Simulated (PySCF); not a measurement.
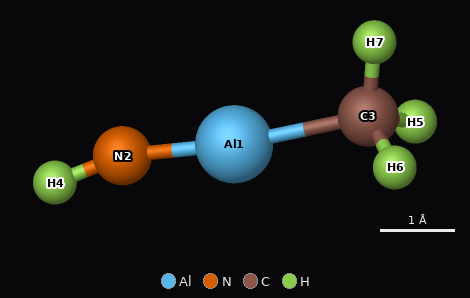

Figure 1. The structure as given in the input (ball-and-stick view, seen at a tilt; atoms are numbered from 1 in the order of the input). Sticks mark near contacts. Bond lengths as drawn: Al–C 1.93 Å, Al–N 1.62 Å, C–H 1.09 Å and H–N 1.00 Å.

# Geometry relaxation of CH$_{4}$AlN

- system: CH$_{4}$AlN
- method: RKS PBE0-D4/def2-TZVP, density fitting (PySCF 2.14.0)

Input file:
```python
import json, numpy as np
from pyscf import gto, scf, dft, mp, cc
EV, BOHR = 27.211386245988, 0.529177210903
mol = gto.M(atom="""
Al -0.411579 -1.368315 -0.662699
N -0.251334 -2.465261 0.523376
C -0.520925 0.105292 -1.908244
H -0.268364 -3.346347 0.992800
H -1.230248 0.853820 -1.549828
H -0.850542 -0.240710 -2.889751
H 0.454850 0.582227 -2.019407
""", basis="def2-tzvp", charge=0, spin=0, max_memory=8670, verbose=0)
def mean_field(mol, dm=None):
    mf = dft.RKS(mol, xc="pbe0").density_fit()
    mf.conv_tol = 1e-9; mf.grids.level = 4
    mf.kernel(dm0=dm)
    if not mf.converged: mf = mf.newton().run(mf.mo_coeff, mf.mo_occ)
    assert mf.converged
    return mf
def d4(mol):
    from pyscf.dispersion.dftd4 import DFTD4Dispersion
    real = gto.M(atom=[(mol.atom_pure_symbol(i), mol.atom_coord(i)) for i in range(7)], unit='B', charge=mol.charge, spin=None, basis='def2-svp', verbose=0)
    r = DFTD4Dispersion(real, xc="pbe0", atm=True).get_dispersion(grad=True); return r["energy"], r["gradient"]
def energy_and_gradient(mol, dm=None):
    mf = mean_field(mol, dm); e, g = d4(mol)
    return mf, (mf.e_tot + e) * EV, (mf.nuc_grad_method().kernel()[:7] + g) * EV / BOHR
out = {}
# rational-function steps on a BFGS-updated Hessian; the first Hessian (eV/A^2) comes from GFN2-xTB
H = np.load("h0.npy"); x = mol.atom_coords(unit="A").ravel(); dm = old = None; trust = 0.2; steps = []
for it in range(90):
    mol.set_geom_(x.reshape(-1, 3), unit="A"); mf, e, g = energy_and_gradient(mol, dm); g = g.ravel(); dm = mf.make_rdm1()
    print(f"relax step {it + 1}: E = {e:.6f} eV, largest force component {abs(g).max():.4f} eV/A", flush=True); steps.append([e, x.reshape(-1, 3).tolist(), (-g).reshape(-1, 3).tolist()])
    if abs(g).max() < 0.008: out['converged'] = True; break
    if old is not None:
        s, z = x - old[0], g - old[1]
        if s @ z > 1e-8: H = H + np.outer(z, z) / (s @ z) - np.outer(H @ s, H @ s) / (s @ H @ s)
        trust = max(0.03, trust / 2) if e > old[2] + 1e-4 else min(0.35, trust * 1.3)
    w, V = np.linalg.eigh(H); w = np.maximum(abs(w), 0.08); f = V.T @ g; M = np.diag(np.append(w, 0.0)); M[-1, :-1] = M[:-1, -1] = f
    dx = V @ (-f / (w - np.linalg.eigvalsh(M)[0])); big = np.linalg.norm(dx.reshape(-1, 3), axis=1).max(); dx *= min(1, trust / big)
    old = (x, g, e); x = x + dx
out.update(energy=e, forces=steps[-1][2], positions=steps[-1][1], steps=steps)
out['s2'] = mf.spin_square()[0]; out['nelec'] = mol.nelec
print(f"Total energy {out['energy']:.6f} eV, <S^2> {out['s2']:.4f}")
json.dump(out, open("out.json", "w"), default=float)
```

Launched with:
```bash
OMP_NUM_THREADS=4 python run.py
```

The program's output:
```
relax step 1: E = -9183.118388 eV, largest force component 0.1106 eV/A
relax step 2: E = -9183.116586 eV, largest force component 0.1837 eV/A
relax step 3: E = -9183.119968 eV, largest force component 0.0932 eV/A
relax step 4: E = -9183.120862 eV, largest force component 0.0530 eV/A
relax step 5: E = -9183.121162 eV, largest force component 0.0343 eV/A
relax step 6: E = -9183.121256 eV, largest force component 0.0502 eV/A
relax step 7: E = -9183.121424 eV, largest force component 0.0503 eV/A
relax step 8: E = -9183.121583 eV, largest force component 0.0292 eV/A
relax step 9: E = -9183.121675 eV, largest force component 0.0170 eV/A
relax step 10: E = -9183.121718 eV, largest force component 0.0074 eV/A
```

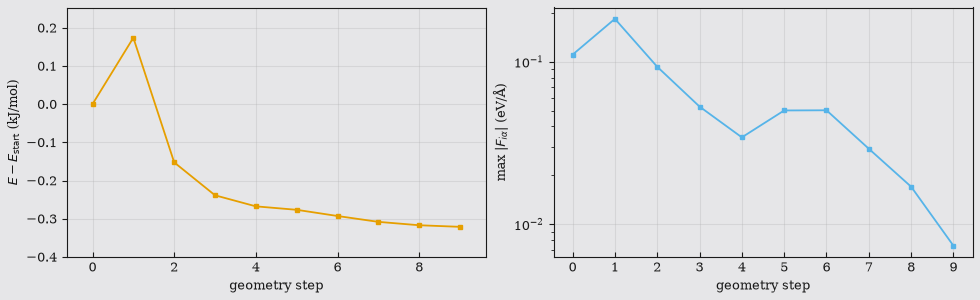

Figure 2. Progress of the relaxation, step by step (the first geometry is step 0 here and step 1 in the log).

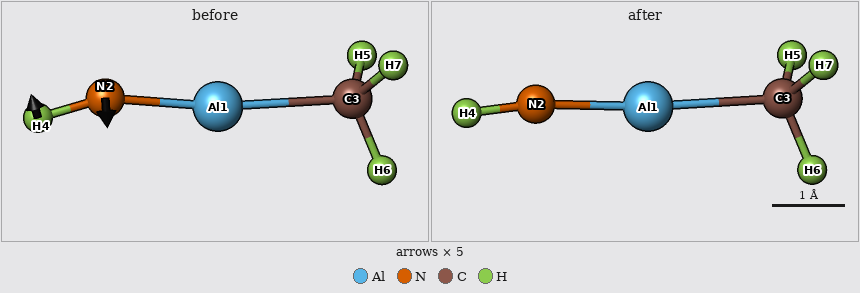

Figure 3. Before (left) and after (right) the relaxation, at one scale (ball-and-stick view, seen at a tilt). The black arrows give the displacements, magnified 5 times. The energy falls by 0.32 kJ/mol in 9 geometry steps. Largest force component: 0.11 eV/Å at the start, 0.0074 eV/Å at the end. N2 moves most after the best rigid fit: 0.086 Å. Largest moves by element: N 0.086 Å, H 0.071 Å, C 0.005 Å, Al 0.003 Å. Among the contacts that change: Al1–N2 1.623 → 1.615 Å. Among the angles that change: Al1–N2–H4 159.7° → 171.7°, N2–Al1–C3 172.6° → 175.5°. (Atoms are counted from 1 in the order of the input.)

```
Total energy -9183.121718 eV, <S^2> 0.0000
```

Trajectory as extended XYZ (Å, eV, eV/Å), 10 frames, from step=1 to step=10:
```
7
Properties=species:S:1:pos:R:3:forces:R:3 step=1 energy=-9183.11839
Al   -0.4116   -1.3683   -0.6627   -0.0157  -0.1106   0.0095
N    -0.2513   -2.4653    0.5234   -0.0156   0.0444  -0.0793
C    -0.5209    0.1053   -1.9082    0.0193   0.0406   0.0462
H    -0.2684   -3.3463    0.9928    0.0140   0.0234   0.0341
H    -1.2302    0.8538   -1.5498   -0.0066   0.0074  -0.0102
H    -0.8505   -0.2407   -2.8898    0.0032  -0.0103   0.0125
H     0.4548    0.5822   -2.0194    0.0013   0.0049  -0.0139
7
Properties=species:S:1:pos:R:3:forces:R:3 step=2 energy=-9183.11659
Al   -0.4412   -1.4249   -0.7290   -0.0033  -0.0269   0.0058
N    -0.2559   -2.4615    0.5040    0.0011  -0.1837   0.1110
C    -0.5271    0.0929   -1.9216   -0.0071   0.0367  -0.0665
H    -0.2439   -3.3043    1.0471   -0.0075   0.1779  -0.1304
H    -1.2229    0.8300   -1.5129    0.0050   0.0002  -0.0418
H    -0.8505   -0.1688   -2.9344    0.0427  -0.0107   0.1583
H     0.4620    0.5548   -1.9797   -0.0302   0.0059  -0.0361
7
Properties=species:S:1:pos:R:3:forces:R:3 step=3 energy=-9183.11997
Al   -0.4265   -1.3985   -0.6995    0.0136   0.0932  -0.0074
N    -0.2605   -2.4776    0.4951    0.0036  -0.0780   0.0583
C    -0.5179    0.1104   -1.9030   -0.0287  -0.0774  -0.0499
H    -0.2570   -3.3291    1.0157    0.0000   0.0021  -0.0020
H    -1.2280    0.8549   -1.5412   -0.0112   0.0157   0.0247
H    -0.8469   -0.2271   -2.8874   -0.0067   0.0331  -0.0397
H     0.4596    0.5816   -2.0119    0.0295   0.0108   0.0155
7
Properties=species:S:1:pos:R:3:forces:R:3 step=4 energy=-9183.12086
Al   -0.4203   -1.3895   -0.6881   -0.0023  -0.0178   0.0001
N    -0.2591   -2.4799    0.4998   -0.0071   0.0493  -0.0530
C    -0.5194    0.1058   -1.9089    0.0119   0.0246   0.0352
H    -0.2607   -3.3368    1.0091    0.0057  -0.0405   0.0423
H    -1.2267    0.8511   -1.5393    0.0045  -0.0010  -0.0037
H    -0.8483   -0.2199   -2.8965   -0.0081  -0.0142  -0.0220
H     0.4592    0.5794   -2.0109   -0.0045  -0.0006   0.0002
7
Properties=species:S:1:pos:R:3:forces:R:3 step=5 energy=-9183.12116
Al   -0.4243   -1.3933   -0.6941   -0.0005   0.0069  -0.0017
N    -0.2618   -2.4848    0.4908   -0.0028  -0.0343   0.0094
C    -0.5199    0.1063   -1.9096    0.0036   0.0007   0.0012
H    -0.2558   -3.3343    1.0153    0.0018   0.0242  -0.0063
H    -1.2257    0.8526   -1.5399    0.0003   0.0008   0.0014
H    -0.8477   -0.2168   -2.8992   -0.0012  -0.0016  -0.0039
H     0.4605    0.5766   -2.0084   -0.0012   0.0031  -0.0012
7
Properties=species:S:1:pos:R:3:forces:R:3 step=6 energy=-9183.12126
Al   -0.4193   -1.3949   -0.6994    0.0064   0.0127   0.0014
N    -0.2674   -2.4958    0.4768   -0.0028  -0.0502   0.0253
C    -0.5162    0.1081   -1.9105   -0.0161  -0.0077  -0.0139
H    -0.2608   -3.3370    1.0149    0.0024   0.0389  -0.0233
H    -1.2243    0.8494   -1.5346    0.0028   0.0029  -0.0051
H    -0.8474   -0.2131   -2.9002    0.0038   0.0065   0.0099
H     0.4611    0.5838   -2.0120    0.0035  -0.0030   0.0044
7
Properties=species:S:1:pos:R:3:forces:R:3 step=7 energy=-9183.12142
Al   -0.4239   -1.3908   -0.7003    0.0054  -0.0007   0.0250
N    -0.2769   -2.5174    0.4504   -0.0002  -0.0408   0.0206
C    -0.5161    0.1136   -1.9098   -0.0059  -0.0185  -0.0349
H    -0.2567   -3.3462    1.0071   -0.0037   0.0503  -0.0382
H    -1.2210    0.8607   -1.5399   -0.0010  -0.0035   0.0037
H    -0.8437   -0.2084   -2.9009    0.0089   0.0148   0.0233
H     0.4652    0.5826   -2.0071   -0.0034  -0.0009  -0.0007
7
Properties=species:S:1:pos:R:3:forces:R:3 step=8 energy=-9183.12158
Al   -0.4205   -1.3851   -0.6988    0.0043  -0.0184   0.0292
N    -0.2811   -2.5258    0.4385   -0.0027   0.0133  -0.0188
C    -0.5141    0.1175   -1.9102   -0.0018  -0.0085  -0.0146
H    -0.2601   -3.3508    0.9986   -0.0012   0.0096  -0.0075
H    -1.2194    0.8640   -1.5400   -0.0005  -0.0017   0.0018
H    -0.8423   -0.2055   -2.9003    0.0038   0.0069   0.0097
H     0.4664    0.5876   -2.0087   -0.0016   0.0000  -0.0008
7
Properties=species:S:1:pos:R:3:forces:R:3 step=9 energy=-9183.12168
Al   -0.4147   -1.3755   -0.6973    0.0016  -0.0170   0.0147
N    -0.2846   -2.5319    0.4232   -0.0014  -0.0009  -0.0048
C    -0.5120    0.1218   -1.9143    0.0035   0.0067   0.0115
H    -0.2594   -3.3478    0.9962    0.0001   0.0145  -0.0088
H    -1.2183    0.8675   -1.5440    0.0001   0.0016  -0.0013
H    -0.8412   -0.2036   -2.9024   -0.0038  -0.0050  -0.0109
H     0.4670    0.5942   -2.0154    0.0006   0.0015  -0.0009
7
Properties=species:S:1:pos:R:3:forces:R:3 step=10 energy=-9183.12172
Al   -0.4110   -1.3678   -0.6954    0.0004  -0.0074   0.0049
N    -0.2859   -2.5348    0.4134   -0.0008   0.0005  -0.0033
C    -0.5102    0.1266   -1.9158    0.0011   0.0048   0.0036
H    -0.2572   -3.3444    0.9945    0.0007   0.0044  -0.0010
H    -1.2170    0.8728   -1.5476    0.0000   0.0011  -0.0004
H    -0.8401   -0.2024   -2.9028   -0.0015  -0.0028  -0.0041
H     0.4681    0.5998   -2.0196    0.0008   0.0007   0.0000
```

Results in brief:

- outcome: converged
- total energy: −9183.1217 eV
- largest force (length of the vector) at the end: 0.009 eV/Å
- hardware: 4 threads of Intel Xeon @ 2.50GHz, 180 GiB of memory available, shared host
- wall time: 1.8 min (CPU time 6 min)
- peak memory: 1.2 GiB
